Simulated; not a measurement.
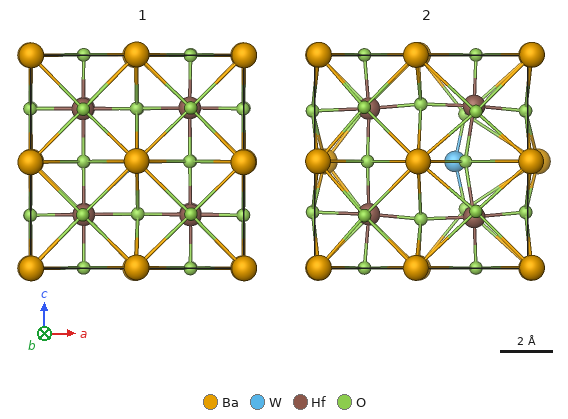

Two geometries of a defect cell of composition Ba7WHf8O24 (cell charge +2), drawn at one scale. One is the start of a relaxation, the other its converged end. The picture is a ball-and-stick view of the cell of the calculation (origin shifted), seen along the b axis.

The calculation used DFT, PBEsol, PAW, plane waves. Settings: plane-wave cutoff 420 eV; k-point mesh 1 × 1 × 1; mesh shifted by (0.25, 0.25, 0.25); no spin polarisation; atoms relaxed in a fixed cell; force threshold 0.03 eV/Å; at most 80 steps.

Q: Which geometry has the lower energy?

A: Structure 2 is the relaxed one. The atoms of the start lie slightly off their symmetric places, so part of the fall in energy undoes that. The energy falls by 7.749 eV per cell of the calculation in 13 geometry steps. Largest force component: 1.2 eV/Å at the start, 0.029 eV/Å at the end. The W atom moves most: 1.32 Å along +a. Largest moves by element: W 1.32 Å, O 0.46 Å, Ba 0.38 Å, Hf 0.18 Å. The lattice vectors keep their values. Some distances before and after: O–W 2.918 → 4.063 Å, O–W 2.943 → 4.058 Å, O–W 2.963 → 4.063 Å, O–W 2.972 → 1.890 Å. New bonds form, among them: O–W (2.97 → 1.89 Å). Among the angles between lasting bonds that change: Hf–O–Hf 179.3° → 155.8°, Hf–O–Hf 177.9° → 155.2°, O–Hf–O 90.7° → 72.3°. Cost: 87 s on 7 threads of Arm Neoverse-V2, peak memory 1.4 GiB.

Limits of the set-up: the periodic images lie only 8.3 Å apart, so the values are limited by the cell's size; the cell is charged, on a uniform background, and energies carry no finite-size correction.
